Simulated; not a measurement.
# Band structures of PtS₂ and PtSe₂

PtS₂ and PtSe₂ in single layers of one structure, both computed with PBEsol. They differ in one element alone, S and Se, which stand in one column of the periodic table. Each panel has its zero at its own valence-band top.

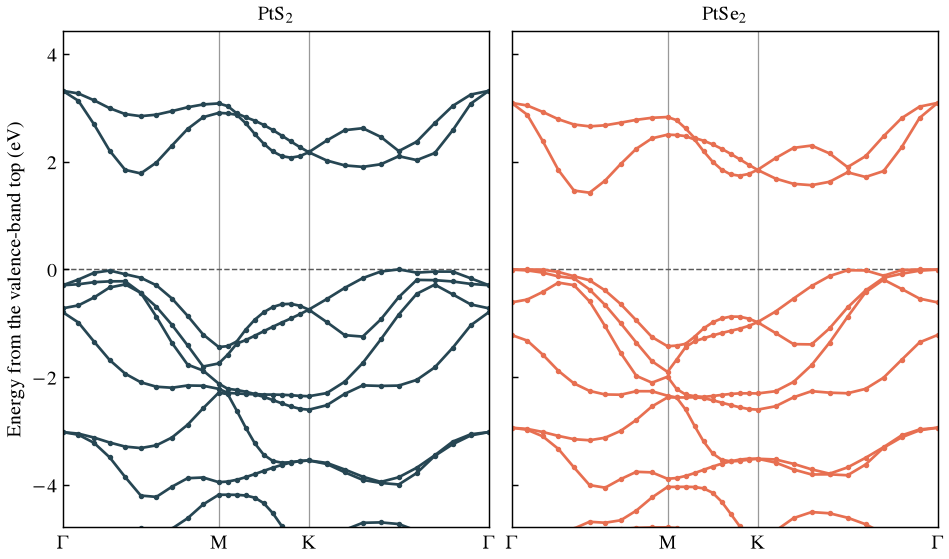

```
compound  a (Å)  gap on the path (eV)      kind                                     valence top                               conduction bottom
    PtS₂   3.54                  1.78  indirect  between Γ and K (about 50 % of the way from Γ)  between Γ and M (about 50 % of the way from Γ)
   PtSe₂   3.70                  1.42  indirect  between Γ and K (about 10 % of the way from Γ)  between Γ and M (about 50 % of the way from Γ)
```

From PtS₂ to PtSe₂ the gap falls, from 1.78 to 1.42 eV. Both gaps are indirect on this path. Spin–orbit coupling is left out, which matters most for the heaviest of them.

Wall times of the underlying runs (SCF and bands, PBEsol, 3 atoms, k-mesh 12×12×1, cutoff 420 eV), all on 12 threads of Intel Xeon 6975P-C (Granite Rapids), shared host:

| formula | wall time |
| --- | --- |
| PtS2 | 15 s |
| PtSe2 | 23 s |
